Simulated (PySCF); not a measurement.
**C₆H₅Cl₃Si: excited-state calculation**

The run: excited-state calculation of C₆H₅Cl₃Si. Method and program: TDDFT CAM-B3LYP/def2-SVPD, vertical, IEF-PCM chloroform (non-equilibrium linear response), core orbitals frozen in the response (PySCF 2.14.0).

The geometry comes from this level: PBE0-D3(BJ)/def2-SVP. It belongs to a series of runs on one base structure; here: solvent chloroform.

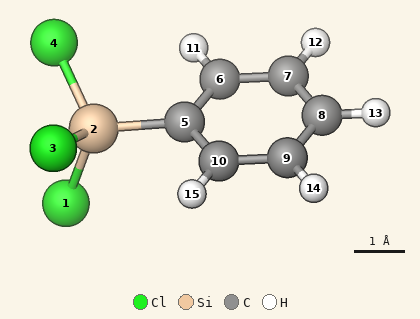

**Figure 1.** The structure (ball-and-stick view, seen at a tilt; atoms are numbered from 1 in the order of the input).

**Summary**

- outcome: converged
- total energy: −1901.159819 hartree
- HOMO: −8.90 eV
- LUMO: −0.19 eV
- dipole moment: 3.56 D
- mean polarisability: 164.88 a.u.
- lowest excitation: 5.28 eV
- hardware: 1 CPU thread, shared host
- wall time: 67 s
- peak memory: 1.4 GiB

**The input**
```
{"job": {"kind": "uv", "xc": "CAM-B3LYP", "basis": "def2-SVPD", "solvent": "chloroform", "nstates": 6, "ntriplets": 0}, "charge": 0, "multiplicity": 1}
Cl     2.823414    -2.317489     0.509550
Si     2.374886    -0.398220    -0.066052
Cl     3.100315    -0.144782    -1.970139
Cl     3.365648     0.874974     1.203297
C      0.552176    -0.078871    -0.023827
C     -0.053644     0.467126     1.117104
C     -1.431589     0.667024     1.154326
C     -2.215631     0.328642     0.052002
C     -1.621833    -0.208041    -1.090063
C     -0.244627    -0.409675    -1.130288
H      0.556569     0.745081     1.980338
H     -1.895342     1.094155     2.046520
H     -3.296083     0.489771     0.080740
H     -2.234358    -0.465803    -1.957108
H      0.214940    -0.818193    -2.034173
```

The first line tells a small driver script what to run in PySCF; the rest is the geometry in Å.

Launched with:
```bash
OMP_NUM_THREADS=1 python <driver script> task.json out
```

**What the program printed**
```
coarse grid: 16112 points
cycle   1  E = -1900.8645504722  dE =  1.681e+00  |g| = 4.755e-01  |ddm| = 1.505e+01
cycle   2  E = -1900.8790253475  dE = -1.447e-02  |g| = 4.511e-01  |ddm| = 5.123e+00
cycle   3  E = -1900.9347054911  dE = -5.568e-02  |g| = 4.867e-02  |ddm| = 2.607e+00
cycle   4  E = -1900.9351141660  dE = -4.087e-04  |g| = 3.600e-02  |ddm| = 2.923e-01
cycle   5  E = -1900.9354537563  dE = -3.396e-04  |g| = 4.268e-03  |ddm| = 1.104e-01
cycle   6  E = -1900.9354587912  dE = -5.035e-06  |g| = 1.363e-03  |ddm| = 1.805e-02
final grid: 141272 points
cycle   7  E = -1901.1598152482  dE = -2.811e-05  |g| = 3.806e-03  |ddm| = 1.471e-01
cycle   8  E = -1901.1598162626  dE = -1.014e-06  |g| = 3.310e-03  |ddm| = 2.535e-02
cycle   9  E = -1901.1598190876  dE = -2.825e-06  |g| = 4.251e-04  |ddm| = 1.277e-02
cycle  10  E = -1901.1598191309  dE = -4.324e-08  |g| = 1.534e-04  |ddm| = 1.705e-03
cycle  11  E = -1901.1598191375  dE = -6.670e-09  |g| = 4.027e-05  |ddm| = 5.930e-04
cycle  12  E = -1901.1598191379  dE = -4.147e-10  |g| = 7.145e-06  |ddm| = 1.538e-04
```

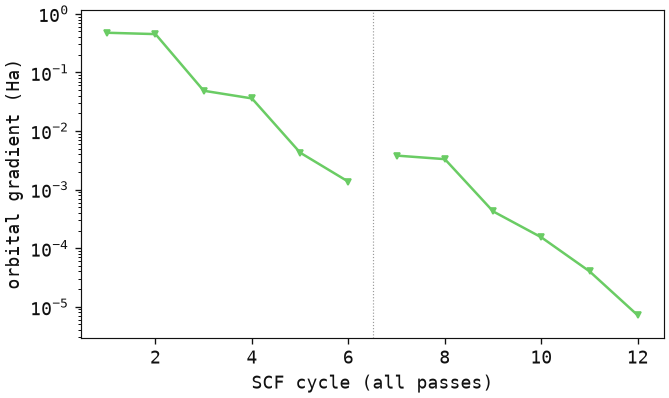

**Figure 2.** Convergence of the self-consistent field: orbital gradient against the SCF cycle. The dotted line marks the change from a coarse to the final integration grid. The first 6 cycles use a coarse grid, the final grid takes over at cycle 7, and the field converges after 12 cycles in all.

```
converged SCF energy = -1901.1598191379

Static polarisability (au): isotropic 164.879, principal 125.352 172.528 196.758

Singlet excitations
state   eV       nm        f      main configurations
  1   5.2806    234.8   0.01633   H->L 0.68, H-1->L+1 0.30
  2   5.8646    211.4   0.18414   H-1->L 0.79, H->L+1 0.19
  3   6.6635    186.1   0.99333   H->L+1 0.78, H-1->L 0.18
  4   6.6853    185.5   0.42204   H-1->L+1 0.67, H->L 0.29
  5   6.9069    179.5   0.01723   H-2->L 0.86
  6   7.1804    172.7   0.00240   H-1->L+2 0.81
```

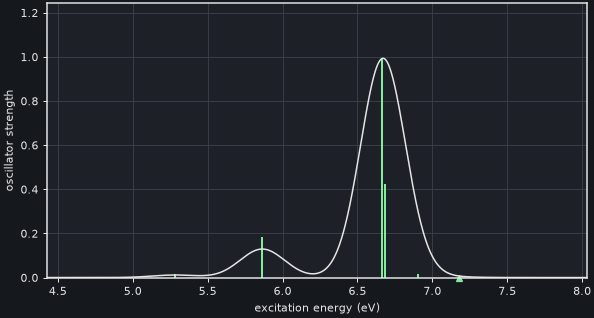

**Figure 3.** Computed excitations as sticks (degenerate states added up, dark ones marked on the axis), with a Gaussian envelope of 0.35 eV full width at half maximum, scaled to the tallest. Of the 6 states the lowest lies at 5.28 eV (f = 0.016); the strongest line is at 6.66 eV, or 186 nm (f = 0.993).

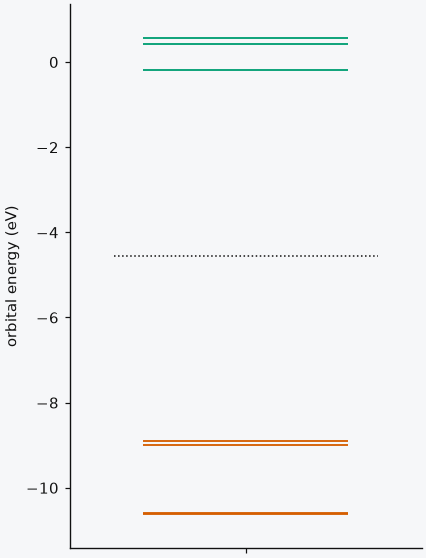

**Figure 4.** Orbital energies near the frontier; the dotted line parts filled from empty levels, and levels within 0.02 eV of each other stand side by side. Highest filled −8.90 eV, lowest empty −0.19 eV, 8.71 eV apart.

Hardware used: one thread of AMD EPYC 7R43. The machine was shared with other jobs.
